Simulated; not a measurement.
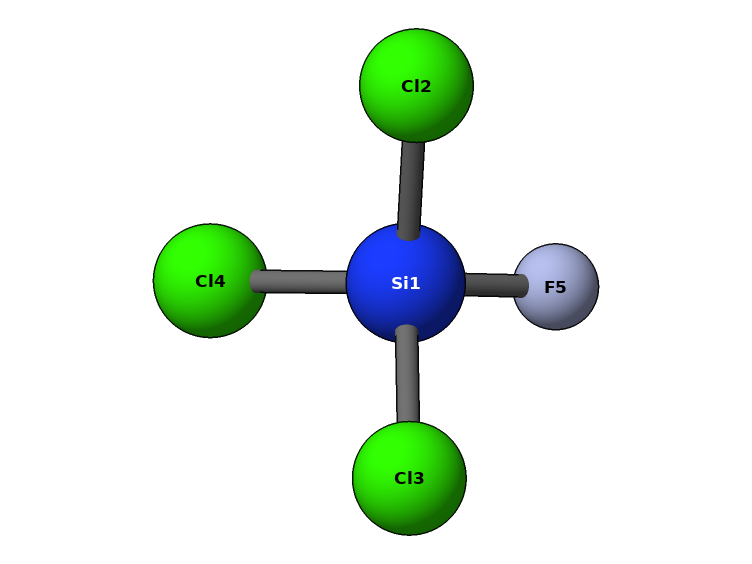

The questions are on Mulliken charges. The computed structure is the end point of a PBE0-D4/def2-TZVP optimisation. Level of theory: RKS PBE0-D4/def2-TZVP.

Give the Mulliken charges atom by atom.

```tsv
atom	value (e)
Si1	0.74
Cl2	−0.16
Cl3	−0.16
Cl4	−0.16
F5	−0.25
```

Mulliken values depend strongly on the basis set and can even reverse the polarity of a bond.

The PBE0-D4/def2-TZVP relaxation behind this (5 atoms in its input) took 10 s (wall time) on one NVIDIA H100 GPU, with 5 threads of AMD EPYC 7R13. The host and GPU were shared, so the time is rough. The program was a development build.
